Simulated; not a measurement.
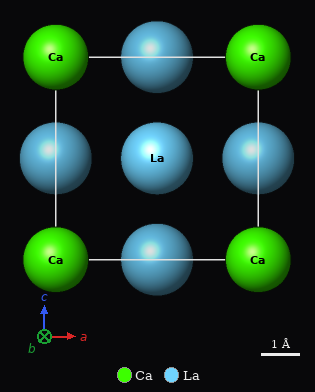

This is the input geometry for a relaxation of crystalline CaLa3 (a generated structure, set up in Pm-3m). A spheres-only model of the cell of the calculation, seen along the b axis.

The calculation used DFT PBE, scalar-relativistic, plane waves, PAW.

The input:
```yaml
crystal:
  lattice:
    - [5.3319054, 0.0, 0.0]
    - [0.0, 5.3319054, 0.0]
    - [0.0, 0.0, 5.3319054]
  atoms:
    - { symbol: Ca, position: [0.0, 0.0, 0.0] }
    - { symbol: La, position: [0.0, 0.5, 0.5] }
    - { symbol: La, position: [0.5, 0.0, 0.5] }
    - { symbol: La, position: [0.5, 0.5, 0.0] }
basis:
  ecutwfc: 420
kpoints:
  mp_grid: { grid: [10, 10, 10] }
hamiltonian:
  xc: pbe
scf:
  occupations: { method: fermi_dirac, width: 0.15 }
output:
  forces: true
  stress: true
  eigenvalues: true
relax:
  adjacent_minimum: "off"
  f_tol: 0.001
  max_steps: 60
  cell: { stress_tol: 0.01 }
```

Launched with:
```bash
dft run input.yaml --threads 1 --pin off --max-ram 3072MiB --backend cpu --events-out ev --progress --plain --runs-dir out
```

> What does the optimiser find from here?

No atom moves by more than 0.005 Å relative to the cell. The drawn cell changes as follows: a = b = c 5.332 → 5.356 Å (+0.4 %); the volume changes by +1.3 %. Near-neighbour distances that change, for instance: La2–La3 3.770 → 3.787 Å, Ca1–La2 3.770 → 3.787 Å. The space group stays Pm-3m (No. 221). Over 2 accepted moves (3 points after the start) the energy falls by 0.5 meV per atom. All forces vanish by symmetry, so only the cell relaxes. Pressure: 0.31 GPa at the start and 0.00 GPa at the end. The SCF was repeated once at an unchanged geometry on a basis and grid sized afresh for the cell, which shifted the energy by less than 0.05 meV per atom at most.

Final geometry:

```
Ca La
1.0
     5.35554    0.00000    0.00000
     0.00000    5.35554    0.00000
     0.00000    0.00000    5.35554
Ca La
1 3
Direct
  0.00000 0.00000 0.00000
  0.00000 0.50000 0.50000
  0.50000 0.00000 0.50000
  0.50000 0.50000 0.00000
```

The PBE cell relaxation behind this (4 atoms in its input) took 42 s of wall time on one thread of Intel Xeon 6975P-C (Granite Rapids), with a peak memory of 0.58 GiB. The host was shared, and the program was a development build.
